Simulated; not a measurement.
## Single-point calculation, with input and output: KLiF2

KLiF2 (4 atoms in the cell), computed with DFT, PBE, plane waves, PAW, no spin polarisation.

The structure was built on a prototype by a generator; it need not be a known phase. The geometry comes from this level: r2SCAN. It belongs to a series of runs on one base structure; here: drawn settings.

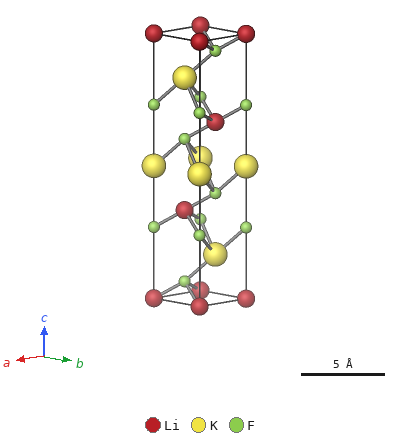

Fig. 1: The structure as given in the input (ball-and-stick view of the cell 3 times as large as that of the calculation, set on its symmetry axes, seen at an oblique angle). An atom can appear more than once, as a periodic image. Near neighbours in the periodic cell (some may lie outside the picture): Li has 6 F at 2.17 Å; K has 6 F at 2.55 Å; F has 3 K at 2.55 Å and 3 Li at 2.17 Å.

Input:
```yaml
crystal:
  lattice:
    - [1.6223039207, 0.9366376053, 5.6488965173]
    - [-1.6223039207, 0.9366376053, 5.6488965173]
    - [0.0, -1.8732752107, 5.6488965173]
  atoms:
    - { symbol: Li, position: [1.0, 0.0, 0.0] }
    - { symbol: K, position: [0.5, 0.5, 0.5] }
    - { symbol: F, position: [0.2689466833, 0.2689466833, 0.2689466833] }
    - { symbol: F, position: [0.7310533167, 0.7310533167, 0.7310533167] }
kpoints:
  mp_grid: { grid: [4, 4, 4] }
hamiltonian:
  xc: pbe
scf:
  occupations: { method: fixed }
output:
  optics:
    e_range: [0.5, 30]
    de: 0.05
    sigma: 0.03
    scissors: 1.5
    scheme: gaussian
    bands: scf
```

Launched with:
```bash
dft run input.yaml --threads 4 --pin off --max-ram 3686MiB --backend cpu --events-out ev --progress --plain --runs-dir out
```

Log:
```
basis.fft_grid_basis auto: the FFT boxes are laid along the combinations [[1, 0, -1], [0, 1, -1], [0, 0, 1]] of the cell's own vectors, 3.245, 3.245 and 5.951 Å long. The dense box has 24×24×40 points. Along the cell's own vectors, as sized, it would have 40×40×40, 2.78 times as many. Of the 12 symmetry operations that the crystal satisfies within crystal.symmetry.tolerance (time reversal apart; of a slab, those that keep its plane) the dense box along the cell's own vectors carries 12, and the one as laid loses 8 of those. basis.fft_grid_basis: typed keeps the cell's own vectors: state it where this run's energies or levels are differenced outside the engine with another run's, or held beside a run that keeps those vectors.
Engine: dft, x86_64-unknown-linux-gnu
Pseudopotentials: kind: paw
Pseudopotential: Li, paw, valence charge 3, recommended cutoff 420 eV (normal), Li.paw
Pseudopotential: K, paw, valence charge 9, recommended cutoff 420 eV (normal), K.paw
Pseudopotential: F, paw, valence charge 7, recommended cutoff 420 eV (normal), F.paw
Functional definition: PBE
  parameter kappa = 0.804
  parameter beta = 0.06672455060314922
  exchange = pbe_x(kappa = kappa, mu = beta*pi^2/3)
  correlation = pbe_c(beta = beta)
Crystal: 4 atoms, lattice volume = 51.501 Å³
Basis set: ecut = 420 eV, 1039 PW (Γ), FFT grids on a1−a3, a2−a3, a3
Bands: 17, of which v1, the nominal top of the filled ones, is band 13 counted from 1 (12 counted from 0)
Symmetry: 12 space group operations
Space group: R-3m (ITA 166), of the structure as read, at distance tolerance 3.7e-5 Å
k-points: 13 of 64
Non-local potential: Li, projectors of the file, l = 0: 3, l = 1: 2, l = 2: 1
Non-local potential: K, projectors of the file, l = 0: 3, l = 1: 2, l = 2: 2
Non-local potential: F, projectors of the file, l = 0: 2, l = 1: 2, l = 2: 1
PAW form: soft (Blöchl's): semilocal exchange-correlation on the pseudo side does not see the compensation charge
PAW one-centre angular grid: Li, 110 points (default); XC on 64 Gauss nodes
PAW one-centre angular grid: K, 110 points (default); XC on 64 Gauss nodes
PAW one-centre angular grid: F, 110 points (default); XC on 64 Gauss nodes
Initial density: superposition of atomic densities (neutral atoms: chi_scale 0, normalization atom), corrected by the library's trained network
Initial wavefunctions: pseudopotential atomic-orbital guess
Functional: x = pbe(κ = 0.804, μ = 0.2195149727645171), c = pbe(β = 0.06672455060314922)
SCF iter   1: F=—  HF=-3364.346899 eV  |F-HF|=—  |Δ(HF+E_count)|=         —  Δρ=8.53e-4  dr2=2.43e-4  ethr=1.77e-3  ⟨swp⟩=4.2  Hψ=1022  notcnv=0  defer=16
preconditioner: auto → none  [insulator: Δε(μ)=6.694 eV  Ē_g=16.813 eV  n_scr=16 (ndim 8)  ℏωp=24.3 eV  f_vac=0.026  ε∞_Penn≈3.1]
SCF iter   2: F=—  HF=-3364.346353 eV  |F-HF|=—  |Δ(HF+E_count)|=   5.46e-4  Δρ=1.02e-3  dr2=4.13e-4  ethr=9.36e-7  ⟨swp⟩=2.0  Hψ=507  notcnv=0  defer=26
SCF iter   3: F=—  HF=-3364.346286 eV  |F-HF|=—  |Δ(HF+E_count)|=   6.69e-5  Δρ=4.06e-4  dr2=7.61e-5  ethr=9.36e-7  ⟨swp⟩=2.0  Hψ=297  notcnv=0  defer=17
SCF iter   4: F=—  HF=-3364.346312 eV  |F-HF|=—  |Δ(HF+E_count)|=   2.61e-5  Δρ=1.65e-4  dr2=9.59e-6  ethr=2.93e-7  ⟨swp⟩=2.0  Hψ=403  notcnv=0  defer=26
SCF iter   5: F=—  HF=-3364.346317 eV  |F-HF|=—  |Δ(HF+E_count)|=   4.72e-6  Δρ=1.04e-4  dr2=4.69e-6  ethr=3.69e-8  ⟨swp⟩=2.3  Hψ=360  notcnv=0
SCF iter   6: F=—  HF=-3364.346312 eV  |F-HF|=—  |Δ(HF+E_count)|=   5.12e-6  Δρ=2.17e-5  dr2=2.20e-7  ethr=1.80e-8  ⟨swp⟩=2.5  Hψ=372  notcnv=0
SCF iter   7: F=—  HF=-3364.346313 eV  |F-HF|=—  |Δ(HF+E_count)|=   1.63e-6  Δρ=6.47e-6  dr2=2.05e-8  ethr=8.47e-10  ⟨swp⟩=2.3  Hψ=385  notcnv=0
SCF iter   8: F=—  HF=-3364.346313 eV  |F-HF|=—  |Δ(HF+E_count)|=   5.59e-9  Δρ=1.80e-6  dr2=1.51e-9  ethr=7.87e-11  ⟨swp⟩=2.5  Hψ=375  notcnv=0
SCF iter   9: F=—  HF=-3364.346313 eV  |F-HF|=—  |Δ(HF+E_count)|=  3.95e-10  Δρ=6.18e-7  dr2=1.92e-10  ethr=5.81e-12  ⟨swp⟩=2.0  Hψ=374  notcnv=0
SCF iter  10: F=-3364.346313 eV  HF=-3364.346313 eV  |F-HF|=4.55e-13  |Δ(HF+E_count)|=  5.82e-11  Δρ=1.08e-8  dr2=3.70e-14  ethr=1.00e-12  ⟨swp⟩=1.7  Hψ=741  notcnv=0
SCF 1 converged in 10 iterations: F = -3364.346313 eV  dr2 = 3.70e-14
  greatest PAW one-centre occupation: 1.000 electrons in one spin orbital (limit 2), on the Li atom at site 0 (counted from 0), in its partial waves of l = 0
```

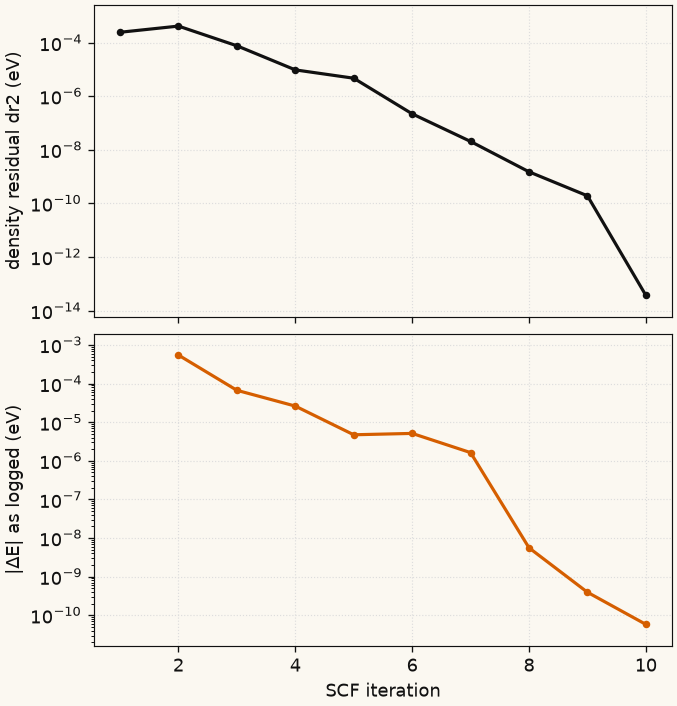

Fig. 2: Convergence of the self-consistent field: density residual dr2 and size of the energy change against the SCF iteration. The residual falls almost steadily, with no more than small rises.

```
Optics k sum: 0 of 13 k-points
Optics k sum: 1 of 13 k-points
Optics k sum: 2 of 13 k-points
Optics k sum: 3 of 13 k-points
Optics k sum: 4 of 13 k-points
Optics k sum: 5 of 13 k-points
Optics k sum: 6 of 13 k-points
Optics k sum: 7 of 13 k-points
Optics k sum: 8 of 13 k-points
Optics k sum: 9 of 13 k-points
Optics k sum: 10 of 13 k-points
Optics k sum: 11 of 13 k-points
Optics k sum: 12 of 13 k-points
Optics k sum: 13 of 13 k-points
Optics k sum: 0 of 13 k-points
Optics k sum: 1 of 13 k-points
Optics k sum: 2 of 13 k-points
Optics k sum: 3 of 13 k-points
Optics k sum: 4 of 13 k-points
Optics k sum: 5 of 13 k-points
Optics k sum: 6 of 13 k-points
Optics k sum: 7 of 13 k-points
Optics k sum: 8 of 13 k-points
Optics k sum: 9 of 13 k-points
Optics k sum: 10 of 13 k-points
Optics k sum: 11 of 13 k-points
Optics k sum: 12 of 13 k-points
Optics k sum: 13 of 13 k-points
NSCF: frozen V_eff on 1 k-points
NSCF: frozen V_eff on 1 k-points
NSCF: frozen V_eff on 1 k-points
SCF converged after 10 iterations
Free energy (F): -3364.346313 eV
Harris-Foulkes:  -3364.346313 eV  (|F-HF|=4.55e-13)
Internal energy: -3364.346313 eV  (E = F + TS)
E sigma→0 (E₀):  -3364.346313 eV
Fermi energy:    2.028318 eV
--- Per-component energies (eV) ---
  E_band       = -228.901883
  E_kinetic    = 693.018260
  E_local      = -1697.017887  (includes V_loc(G=0)·N_el)
  E_nonlocal   = 126.282669
  E_hartree    = 604.805968
  E_xc         = -308.372018
  E_vxc        = -387.009257  (∫ρ·V_xc dr)
  E_paw        = -1203.952045  (= ΣΔE_a)
  E_vpaw       = -173.791700  (= ΣTr[D̂ρ^β])
  E_aug_tail   = 0.004100  (compensation charges beyond the density's cutoff)
  E_ewald      = -1579.115360
  E_smearing   = -0.000000  (= −TS)
  E_closure    = 0.000000  (closes the sum)
  Σ components = -3364.346313   (vs F -3364.346313, Δ=0.00e0)
--- Band table (eV; the first three rows and the last of 13) ---
  k-point 0: bands = ["-39.4591", "-24.6398", "-17.2514", "-17.1397", "-7.8001", "-7.5104", "-7.5104", "0.5000", "1.6042", "1.6042", "1.8948", "1.8948", "2.0283", "8.7266", "11.1953", "12.2057", "13.1920"]
  k-point 1: bands = ["-39.4550", "-24.5125", "-17.2145", "-17.0750", "-8.1586", "-7.8028", "-7.6650", "0.6672", "1.1473", "1.3476", "1.3854", "1.8347", "1.8808", "10.2939", "11.2170", "12.5173", "13.4811"]
  k-point 2: bands = ["-39.4510", "-24.3799", "-17.1231", "-17.0696", "-8.7290", "-7.8131", "-7.8036", "0.2447", "0.7215", "1.1851", "1.2450", "1.8526", "1.8925", "9.9701", "12.1664", "13.9148", "14.0999"]
  k-point 12: bands = ["-39.4591", "-24.6390", "-17.3880", "-16.9998", "-7.8018", "-7.5109", "-7.5109", "0.8724", "1.4999", "1.7214", "1.7214", "1.7774", "1.7774", "9.4119", "11.2902", "11.3468", "13.2284"]
```

File optics_head.txt:
```
# E[eV]	eps2_xx	eps2_yy	eps2_zz	eps2_xy	eps2_xz	eps2_yz	eps1_xx	eps1_yy	eps1_zz	eps1_xy	eps1_xz	eps1_yz	loss_summed_bands_xx	loss_summed_bands_yy	loss_summed_bands_zz
# format = dft-optics/6
# eps_inf(xx yy zz) = 1.552122 1.552122 1.541101
# eps_inf_bands = summed_by_request
# eps_inf_summed_bands(xx yy zz) = 1.552122 1.552122 1.541101
# k_sum = mesh_cells
# eps2_relative_error = 0.0056
# eps_inf_relative_error = 0.0037
# f_sum_n_eff(xx yy zz) = 4.500635 4.500635 4.189360 of n_electrons = 26.000000
# f_sum_n_eff_momentum_only(xx yy zz) = 5.089650 5.089650 4.732293
# loss_f_sum_n_eff(xx yy zz) = 4.958348 4.958348 4.621919
# perfect_screening_sum(xx yy zz) = 0.355721 0.355721 0.351113
# perfect_screening_sum_on_rows(xx yy zz) = 0.355706 0.355706 0.431122
# the maxima of the summed bands' own loss function (the loss_summed_bands columns) are measured between the rows too: peak_sampling_summed_bands says what part of their heights the rows count for, and missed_extrema_summed_bands lists those of which they count for under four fifths, the half width
# peak_sampling_summed_bands_xx(least_part_sampled least_sampled_at_ev n_extrema n_missed) = 9.888027e-1 24.018589272340332 27 0
# peak_sampling_summed_bands_yy(least_part_sampled least_sampled_at_ev n_extrema n_missed) = 9.888027e-1 24.018589272340332 27 0
# peak_sampling_summed_bands_zz(least_part_sampled least_sampled_at_ev n_extrema n_missed) = 4.513879e-1 24.454502458253298 36 1
# missed_extrema_summed_bands_zz_0(kind at_ev height curvature_half_width_ev lorentzian_area_ev part_sampled) = finite 24.454502458253298 2.701074e2 4.084059e-3 3.465599e0 4.513879e-1
# n_bands = 17
# the loss_summed_bands columns' heights are not shown to be converged in n_bands (the SCF's count)
# valid_up_to_ev = 11.920029
# loss_band_truncation_warned_of = loss_summed_bands_xx loss_summed_bands_yy loss_summed_bands_zz
# least_direct_gap_ev = 6.698270e0 at k(fractional) = 0.000000 0.000000 0.000000, k_point = 0, channel = 0, bands = 12 13 (counted from 0)
# evaluated_top_ev = 55.550000
# all_electron_strengths = true
```

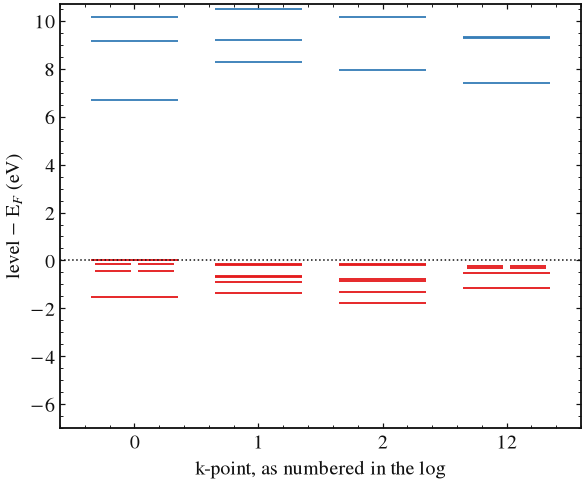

Fig. 3: Kohn–Sham levels near the Fermi level (dotted) at the few k-points that the log prints; levels within 0.02 eV of each other stand side by side. Among these points the highest filled and lowest empty levels are 6.70 eV apart, which is the gap on the mesh.

Results in brief:

| quantity | value |
| --- | --- |
| outcome | converged |
| space group (tolerance 0.01 Å) | R-3m (166) |
| electrons treated | 26 |
| free energy | −3364.3463 eV |
| Fermi energy | 2.028 eV |
| gap on the k-point mesh | 6.70 eV |
| hardware | 4 threads of Intel Xeon (Sapphire Rapids), 32 GiB of memory available, shared host |
| wall time | 2.5 s (CPU time 9.1 s) |
| peak memory | 0.58 GiB |

Notes:

Settings chosen away from the usual ones: drawn settings.
